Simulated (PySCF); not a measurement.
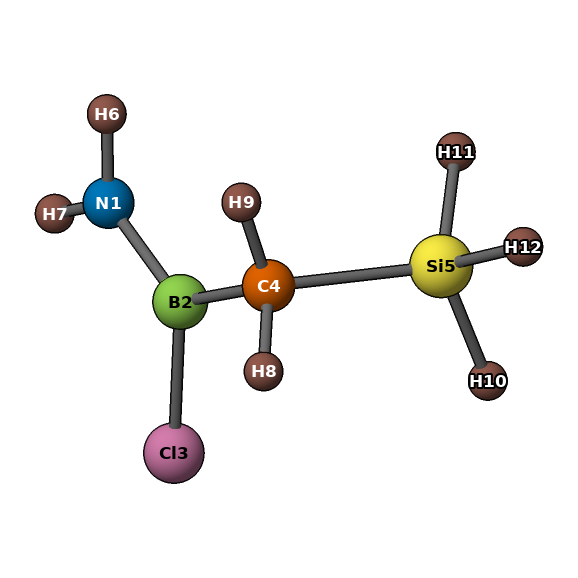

The questions are on isotropic NMR shieldings of the H atoms. Computed geometry: PBE0-D3(BJ)/def2-SVP optimisation. No frequency run is at hand to confirm it as a minimum. Method: GIAO PBE0/6-31G* NMR shielding, non-relativistic, gas phase (PySCF 2.14.0).

Which H atom is the most shielded (lowest chemical shift)?

H9 (31.81 ppm).

Which H atom is the least shielded (highest chemical shift)?

H10 (27.65 ppm).

How wide is the range of H shifts?

4.16 ppm.

Give the isotropic NMR shieldings of the H atoms atom by atom.

```tsv
atom	σ (ppm)
H6	28.90
H7	28.92
H8	31.61
H9	31.81
H10	27.65
H11	27.90
H12	27.73
```

The PBE0/6-31G* NMR shielding run behind this (12 atoms in its input) took 8.9 s of wall time on one thread of Arm Neoverse V1, with a peak memory of 0.51 GiB. The host was shared with other jobs, which can slow a run.
